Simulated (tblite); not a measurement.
# Run report: C5H11BF2O, frequency calculation

The run: frequency calculation of C5H11BF2O, SMILES CC(C)CCOB(F)F. Method and program: GFN2-xTB harmonic vibrations, gas phase (tblite 0.8.0).

It belongs to a series of runs on one base structure; here: H on C replaced by iPr.

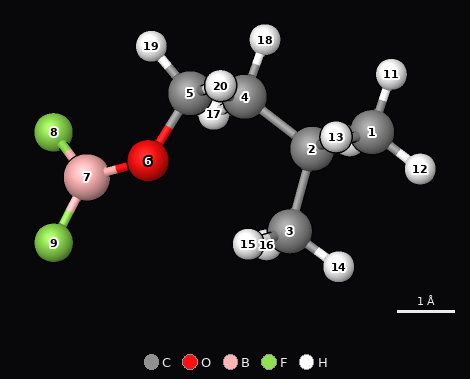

**Figure 1.** The structure as given in the input (ball-and-stick view, seen at a tilt; atoms are numbered from 1 in the order of the input). Bond lengths as drawn: B–F 1.32 to 1.33 Å, B–O 1.31 Å, C–C 1.53 Å, C–H 1.09 to 1.10 Å and C–O 1.43 Å.

## Input
```
{"job": {"kind": "ir", "xc": "GFN2-xTB", "basis": "xTB"}, "charge": 0, "multiplicity": 1}
C     -2.082646    -0.880408    -1.175720
C     -1.133151    -0.209027    -0.183876
C     -1.000240     1.276603    -0.507591
C      0.225237    -0.922150    -0.209971
C      1.139476    -0.592251     0.969877
O      1.655533     0.735229     0.912460
B      2.704278     1.101891     0.209587
F      3.469536     0.275565    -0.498967
F      3.069683     2.370957     0.190787
H     -1.672591    -0.836414    -2.182220
H     -2.240682    -1.924104    -0.913399
H     -3.047021    -0.378571    -1.178323
H     -1.554911    -0.310903     0.822226
H     -1.974973     1.757974    -0.471082
H     -0.343406     1.771443     0.201736
H     -0.590576     1.409495    -1.507073
H      0.749570    -0.680357    -1.137078
H      0.057939    -2.001092    -0.189693
H      1.974460    -1.300406     0.990290
H      0.589336    -0.652795     1.912984
```

The first line tells a small driver script what to run in tblite; the rest is the geometry in Å.

Hardware: 1 CPU thread, shared host.

Launched with:
```bash
OMP_NUM_THREADS=1 python <driver script> task.json out
```

## Output
```
mode    cm-1     km/mol
  1      20.2      0.34
  2      35.3      0.35
  3      70.0      0.49
  4     129.0      1.39
  5     177.4      2.37
  6     213.8      0.62
  7     242.4      0.27
  8     269.6      0.70
  9     295.3      0.41
 10     371.2      0.16
 11     400.6     25.78
 12     433.9      0.80
 13     487.1      3.76
 14     518.4     30.68
 15     553.8    118.95
 16     776.3     10.86
 17     829.5      1.80
 18     896.3      9.44
 19     951.1      3.23
 20     954.6      2.51
 21     980.7      5.38
 22     992.3      7.95
 23    1026.8     16.14
 24    1092.5     30.25
 25    1143.0     14.05
 26    1160.4      2.84
 27    1187.3      8.29
 28    1221.2     24.05
 29    1251.6     13.86
 30    1264.2    368.22
 31    1300.6      2.34
 32    1327.6     58.87
 33    1334.9     16.91
 34    1358.3      3.45
 35    1410.0     42.52
 36    1417.6    559.51
 37    1424.4     38.97
 38    1459.2     69.42
 39    1464.7      1.13
 40    1497.3      0.51
 41    1499.2      1.67
 42    1506.0      2.76
 43    1510.1      4.30
 44    2927.1     27.45
 45    2930.6     39.80
 46    2952.3     13.51
 47    2978.5     40.39
 48    2986.7     27.76
 49    3027.6     14.94
 50    3032.2     34.09
 51    3036.0     54.14
 52    3036.8     54.69
 53    3044.9     40.94
 54    3063.3     16.73
```

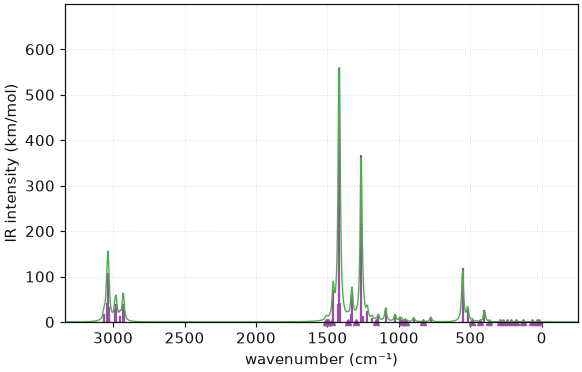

**Figure 2.** Harmonic infrared spectrum, unscaled: sticks (degenerate modes added up, dark ones marked on the axis) with a Lorentzian envelope of 16 cm⁻¹ full width, scaled to the tallest stick. 54 modes from 20 to 3063 cm⁻¹, none imaginary. The strongest line is at 1418 cm⁻¹ (560 km/mol).

## Key numbers

- outcome: converged
- total energy: −850.0179 eV
- zero-point energy: 102.1740 kcal/mol
- wall time: 0.7 s
- peak memory: 0.18 GiB

Hardware: one thread of Arm Neoverse V1. The machine was shared with other jobs.
